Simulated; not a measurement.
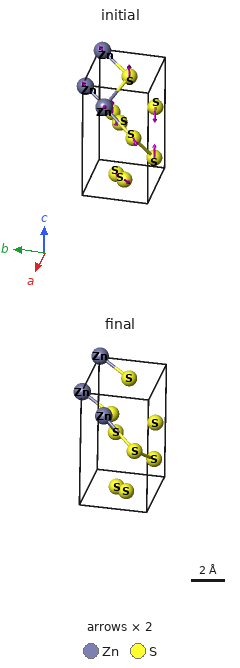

The structure of a crystal of ZnS₃ (built on the Cu3Au (L1_2)_221 type) (coarse preliminary run) before (top) and after (bottom) a relaxation, at one scale. The purple arrows give the displacements (the part carried along by the change of the cell is left out), magnified 2 times.

Style: ball-and-stick. Shown: the cell of the calculation, from a free direction.

Level of theory: DFT r2SCAN, scalar-relativistic, plane waves, PAW. Set-up: plane-wave cutoff 500 eV; k-point mesh 6 × 6 × 4; occupations gaussian; smearing width 0.1 eV; no spin polarisation; cell and atoms relaxed; force threshold 0.015 eV/Å; at most 120 steps.

Q: Summarise the run.

A: The run was cut off at its time limit before the relaxation converged, so the last structure is only a point on the way. After 3 geometry steps the energy has fallen by 2.850 eV per cell of the calculation. The largest force component goes from 2.1 to 1.3 eV/Å. The pressure goes from 1.58 to 2.07 GPa. The atom that moves furthest relative to the cell is an S atom (0.51 Å along [1 0 −2]). By element the largest moves are S 0.51 Å, Zn 0.21 Å. The drawn cell changes as follows: a 4.088 → 4.153 Å (+1.6 %), b 4.125 → 4.228 Å (+2.5 %), c 8.100 → 8.326 Å (+2.8 %), α 89.4° → 90.8°, β 91.2° → 89.7°, γ 87.2° → 86.1°; the volume changes by +6.9 %. Some distances before and after: S–Zn 2.907 → 3.493 Å, S–Zn 2.791 → 3.362 Å, S–S 2.926 → 3.459 Å, S–S 2.903 → 3.415 Å. Bond angles that change, for instance: S–Zn–S 88.8° → 71.3°, Zn–S–S 71.7° → 86.6°, S–Zn–S 90.5° → 76.7°. The space group stays P1 (No. 1). Cost: 14 min on 1 thread of AMD EPYC 7R43 64-Core Processor (Zen 3), on a shared host, peak memory 0.82 GiB.
